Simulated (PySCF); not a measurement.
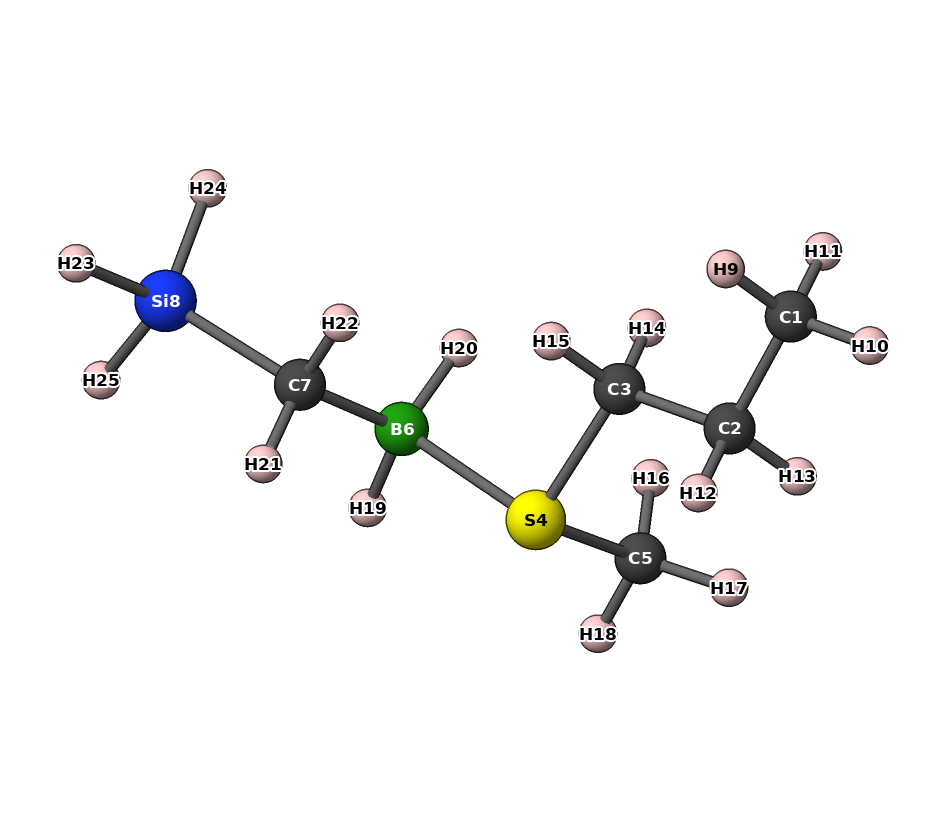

The questions are on isotropic NMR shieldings of the H atoms. The computed structure is the end point of a GFN2-xTB optimisation. No frequency run is at hand to confirm it as a minimum. Level of theory: GIAO PBE0/pcSseg-1 NMR shielding, non-relativistic, gas phase (PySCF 2.14.0).

> Which H atom is the most shielded (lowest chemical shift)?

H22 (31.99 ppm).

> Which H atom is the least shielded (highest chemical shift)?

H23 (27.66 ppm).

> How wide is the range of H shifts?

4.33 ppm.

Give the isotropic NMR shieldings of the H atoms atom by atom.

| atom | σ (ppm) |
| --- | --- |
| H9 | 30.68 |
| H10 | 30.31 |
| H11 | 30.80 |
| H12 | 30.27 |
| H13 | 30.14 |
| H14 | 29.90 |
| H15 | 28.98 |
| H16 | 29.85 |
| H17 | 29.48 |
| H18 | 29.48 |
| H19 | 29.00 |
| H20 | 29.46 |
| H21 | 31.87 |
| H22 | 31.99 |
| H23 | 27.66 |
| H24 | 27.94 |
| H25 | 27.92 |

The geometry is semi-empirical. Around B, Si such bond lengths and angles can be off by a tenth of an ångström or more and by several degrees, and values that hang on the shape move with them.

Timing: the PBE0/pcSseg-1 NMR shielding run behind this (25 atoms in its input) took 1.7 min of wall time on one thread of Arm Neoverse N1, with a peak memory of 1.1 GiB. The host was shared with other jobs, which can slow a run.
